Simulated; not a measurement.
Input file:

```
crystal:
  periodic: [false, false, false]
  atoms:
    - {symbol: C, position_ang: [0.118972, 1.180956, -1.681695]}
    - {symbol: C, position_ang: [0.848451, 1.637312, -0.432309]}
    - {symbol: C, position_ang: [1.578452, 0.485374, 0.274112]}
    - {symbol: C, position_ang: [0.668085, -0.037013, 1.351172]}
    - {symbol: C, position_ang: [-0.345959, 0.777186, 1.677784]}
    - {symbol: O, position_ang: [-0.037038, 0.032750, -2.019403]}
    - {symbol: O, position_ang: [-0.348412, 2.229406, -2.383777]}
    - {symbol: S, position_ang: [-0.446567, 2.272634, 0.748589]}
    - {symbol: H, position_ang: [-0.842882, 1.858217, -3.135131]}
    - {symbol: H, position_ang: [1.499814, 2.486155, -0.689788]}
    - {symbol: H, position_ang: [1.829752, -0.291393, -0.466846]}
    - {symbol: H, position_ang: [2.527125, 0.841714, 0.718101]}
    - {symbol: H, position_ang: [0.853329, -0.988510, 1.856308]}
    - {symbol: H, position_ang: [-1.089605, 0.608216, 2.460655]}
basis:
  gaussian: {orbitals: def2-SVPD}
output: {forces: true, orbitals: {seedname: orbitals}}
hamiltonian: {xc: pbe0}
```

Run with:

```sh
dft run input.yaml --threads 4 --pin off --max-ram 7830MiB --events-out events.jsonl --progress --plain --runs-dir runs
```

Geometry: r2SCAN-D4/def2-SVP.

All numbers below come from isolated molecule in a Gaussian basis; Kohn-Sham density functional theory, functional PBE0.

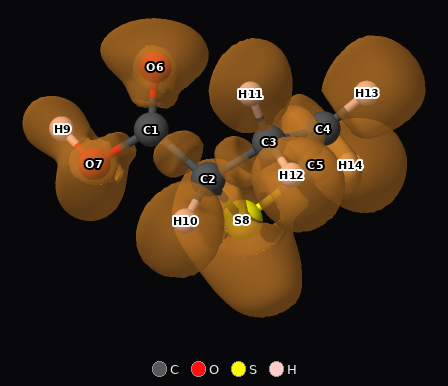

C5H6O2S. Isosurface of the electron localisation function at 0.75 (orange), seen from one side. Only the valence region is drawn (cores and ρ < 0.01 e/Å³ removed).

Q: Describe the localisation domains.

A: The ELF exceeds this value in four regions between bonded C–C atoms (shared pairs), five regions around hydrogen nuclei, one region on O in which the atom's valence shell and bonds are merged, one region on S in which the atom's valence shell and bonds are merged and one joined region spread over several atoms (H, O), in which their bonds and any lone pairs are merged.

Values along some short contacts:
C–O (1.21 Å): the ELF peaks at about 0.85 between the atoms: a multiple bond. C–C (1.34 Å): the ELF peaks at about 0.90 between the atoms (a multiple bond).

The run behind this (14 atoms in its input) took 6 s (wall time) on 4 threads of Arm Neoverse V2. The host was shared with other jobs. The program was a development build.
